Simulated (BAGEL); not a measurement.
# HF/3-21G (density fitting with qzvpp-jkfit) run of BH3 (SMILES B)

Aim: the vertical electron affinity of BH3 at HF/3-21G (density fitting with qzvpp-jkfit), from 2 runs. 

Program for the calculation: BAGEL 1.2.2.

15 further runs of the same task are left out: 15 set aside as unsound or not needed.

**1. The molecule**

The species is BH3 (4 atoms), meant as a singlet with charge 0. As SMILES, `B`. The shape is that of a PBE0-D4/def2-TZVP optimisation.

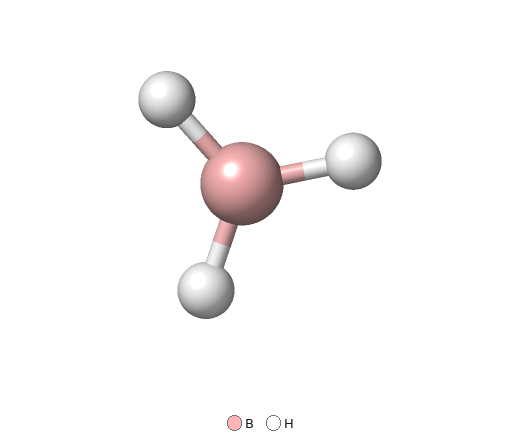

The structure, seen from a chosen angle (boron pink, hydrogen white).

**2. The energy at HF/3-21G (density fitting with qzvpp-jkfit)**

The input, job.json:

```json
{ "bagel": [

{
  "title": "molecule",
  "basis": "3-21g",
  "df_basis": "qzvpp-jkfit",
  "angstrom": true,
  "geometry": [
    { "atom": "B", "xyz": [    0.013900,   -0.015100,   -0.005100 ] },
    { "atom": "H", "xyz": [    0.982200,    0.381700,    0.568800 ] },
    { "atom": "H", "xyz": [   -0.276200,   -1.171800,    0.043000 ] },
    { "atom": "H", "xyz": [   -0.664400,    0.744900,   -0.626900 ] }
  ]
},
{ "title": "hf" },
{ "title": "print", "file": "orbitals.molden", "orbitals": true }

]}
```

Launch:

```
$ BAGEL_NUM_THREADS=1 BAGEL job.json > job.out
```

Standard output:

```text
* using 1 threads per process

  ===============================================================
  ===============================================================

  *** Geometry ***

  { "atom" : "B", "xyz" : [      0.026267,     -0.028535,     -0.009638 ] },
  { "atom" : "H", "xyz" : [      1.856089,      0.721308,      1.074876 ] },
  { "atom" : "H", "xyz" : [     -0.521942,     -2.214381,      0.081258 ] },
  { "atom" : "H", "xyz" : [     -1.255534,      1.407657,     -1.184669 ] },

  Number of auxiliary basis functions:      129

  Since a DF basis is specified, we compute 2- and 3-index integrals:
    o Being stored without compression. Storage requirement is 0.000 GB

  Number of basis functions:       15
  Number of electrons      :        8

    * METHOD: MOLECULE                             0.01

  *** RHF ***

  === Nuclear Repulsion ===
     7.4188382348

      * DIIS with orbital gradients will be used.

  === RHF iteration (3-21g) ===
      0        -26.22337676          0.02186834           0.00
      1        -26.23639178          0.00530618           0.00
      2        -26.23726320          0.00037191           0.00
      3        -26.23726923          0.00007064           0.00
      4        -26.23726952          0.00000403           0.00
      5        -26.23726952          0.00000025           0.00
      6        -26.23726952          0.00000001           0.00
    * SCF iteration converged.

    * Permanent dipole moment:
           (   -0.000035,     0.000020,     0.000080) a.u.

    * METHOD: HF                                   0.02

    * METHOD: PRINT                                0.00

  ===============================================================
```

It took 0.16 s on 1 thread of Arm Neoverse V2, shared host.

**3. The doublet anion**

The input, input.json:

```json
{ "bagel" : [

{
  "title" : "molecule",
  "basis" : "3-21g",
  "df_basis" : "qzvpp-jkfit",
  "angstrom" : "true",
  "geometry" : [
    { "atom" : "B", "xyz" : [       0.013900,      -0.015100,      -0.005100 ] },
    { "atom" : "H", "xyz" : [       0.982200,       0.381700,       0.568800 ] },
    { "atom" : "H", "xyz" : [      -0.276200,      -1.171800,       0.043000 ] },
    { "atom" : "H", "xyz" : [      -0.664400,       0.744900,      -0.626900 ] }
  ]
},

{ "title" : "uhf", "charge" : -1, "nopen" : 1 },

{ "title" : "print", "file" : "orbitals.molden", "orbitals" : "true" }

]}
```

Launch:

```
$ BAGEL_NUM_THREADS=1 BAGEL input.json > input.out
```

Standard output:

```text
* using 1 threads per process

  ===============================================================
  ===============================================================

  *** Geometry ***

  { "atom" : "B", "xyz" : [      0.026267,     -0.028535,     -0.009638 ] },
  { "atom" : "H", "xyz" : [      1.856089,      0.721308,      1.074876 ] },
  { "atom" : "H", "xyz" : [     -0.521942,     -2.214381,      0.081258 ] },
  { "atom" : "H", "xyz" : [     -1.255534,      1.407657,     -1.184669 ] },

  Number of auxiliary basis functions:      129

  Since a DF basis is specified, we compute 2- and 3-index integrals:
    o Being stored without compression. Storage requirement is 0.000 GB

  Number of basis functions:       15
  Number of electrons      :        8

    * METHOD: MOLECULE                             0.01

  *** Open-shell HF ***

  === Nuclear Repulsion ===
     7.4188382348

      * DIIS with orbital gradients will be used.

  === UHF iteration (3-21g) ===
      0        -26.15153104          0.06799892           0.00
      1        -26.18242292          0.01252474           0.00
      2        -26.18430046          0.00315147           0.00
      3        -26.18454856          0.00074270           0.00
      4        -26.18464569          0.00007409           0.00
      5        -26.18467443          0.00004612           0.00
      6        -26.18468530          0.00000393           0.00
      7        -26.18468556          0.00000142           0.00
      8        -26.18468564          0.00000028           0.00
      9        -26.18468564          0.00000004           0.00
     10        -26.18468564          0.00000001           0.00
    * SCF iteration converged.

    * S^2 (UHF) is 0.7628

    * Permanent dipole moment:
           (    0.000058,    -0.000020,    -0.000047) a.u.

    * METHOD: UHF                                  0.03

    * METHOD: PRINT                                0.00

  ===============================================================
```

Wall time 0.18 s (1 thread of Arm Neoverse V2, shared host).

**4. Results**

Level: HF/3-21G (density fitting with qzvpp-jkfit).

| quantity | value |
| --- | --- |
| singlet BH3: total energy | -26.23727 Eh |
| singlet BH3: dipole moment | 0.00 D |
| singlet BH3: HOMO energy | -13.57 eV |
| singlet BH3: LUMO energy | 2.09 eV |
| singlet BH3: HOMO–LUMO gap | 15.66 eV |
| doublet anion: total energy | -26.18469 Eh |
| doublet anion: ⟨S²⟩ | 0.763 |
| vertical electron affinity (to the doublet anion) | -1.431 eV |

In words: The anion lies 1.43 eV (33 kcal/mol) above the neutral: the electron isn't bound at this level, and such a value depends on the basis. Without diffuse functions anions come out too high. Hartree–Fock misses the correlation that binds many anions.
